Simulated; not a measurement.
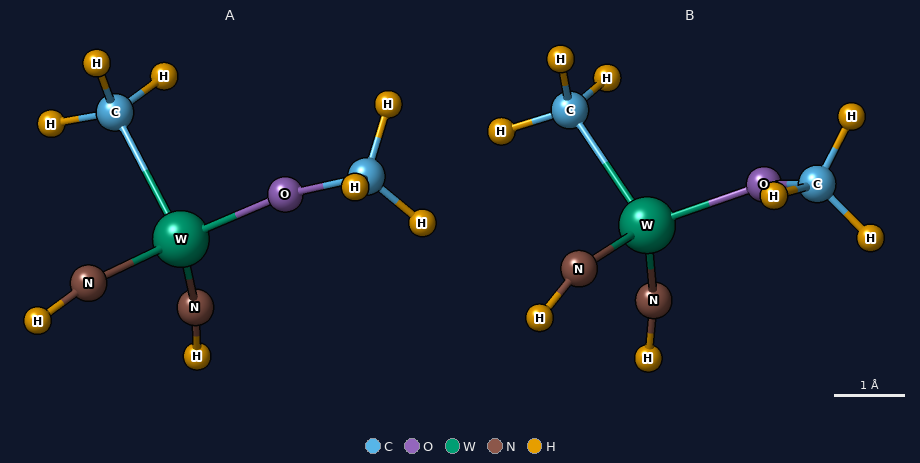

Two geometries of C2H8N2OW, drawn at one scale. One is the start of a relaxation, the other its converged end. A ball-and-stick model, seen at a tilt.

All numbers below come from RKS PBE0-D4/def2-TZVP. Settings: force threshold 0.005 eV/Å; at most 150 steps.

Which one is relaxed?

Answer. Structure B is the relaxed one. The start comes from GFN2-xTB. An H atom moves most after the best rigid fit: 0.63 Å. By element the largest moves are H 0.63 Å, O 0.52 Å, N 0.50 Å, W 0.28 Å, C 0.17 Å. Some distances before and after: C–W 2.223 → 2.125 Å, O–W 1.840 → 1.879 Å, N–W 1.785 → 1.753 Å, H–N 1.023 → 1.006 Å. Bond angles that change, for instance: C–O–W 170.1° → 139.1°, W–N–H 168.3° → 153.1°, W–N–H 168.8° → 160.5°. Over 17 accepted moves (22 points after the start) the energy falls by 31.8 kJ/mol. Largest force component: 2.9 eV/Å at the start, 0.0031 eV/Å at the end. The line search rejected the trial steps at points 7, 12, 13, 18, 20 of the run, counted from 0.

Timing: the PBE0-D4/def2-TZVP relaxation behind this (14 atoms in its input) took 1.8 min of wall time on 4 threads of AMD EPYC 7R43. The command was `dft run in.yaml --threads 4 --pin off --events-out ev --progress --plain --max-ram 11315MiB`. The host was shared, so the time is rough. The program was a development build.
